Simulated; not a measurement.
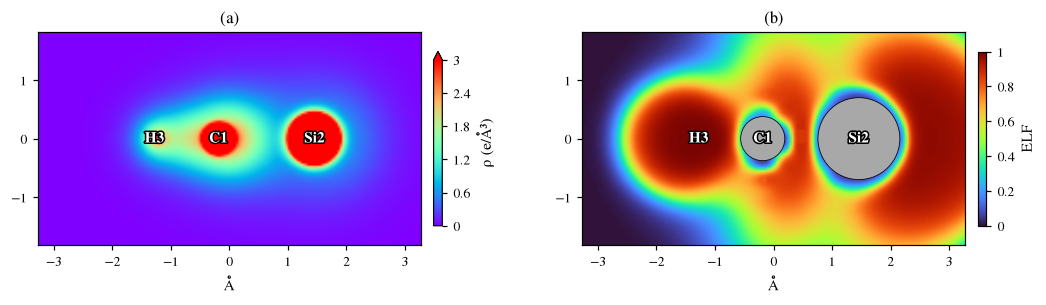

Figure 1: CHSi (charge −1). (a) electron density; (b) electron localisation function on a plane that holds the molecular axis. Grey discs cover the atomic cores in the ELF map.

Geometry: PBE0-D3(BJ)/def2-SVPD.

Theory: isolated molecule in a Gaussian basis; Kohn-Sham density functional theory, functional PBE0.

### Describe what can be read from this map.

- The section cuts through C, Si and H sites.
- C–Si (1.64 Å): ρ is about 1.2 e/Å³ halfway; the ELF peaks at about 0.85 between the atoms; a covalent bond.
- C–H (1.09 Å): ρ is about 1.9 e/Å³ halfway; the ELF climbs to about 1 towards the hydrogen, as it does in any bond to H (an ordinary covalent bond to hydrogen).
- The ELF also peaks beside Si2, away from the bonds: lone-pair regions.

Timing: the run behind this (3 atoms in its input) took 0.99 s of wall time on one thread of Intel Xeon Platinum 8375C (Ice Lake). The host was shared, so the time is rough. The program was a development build.
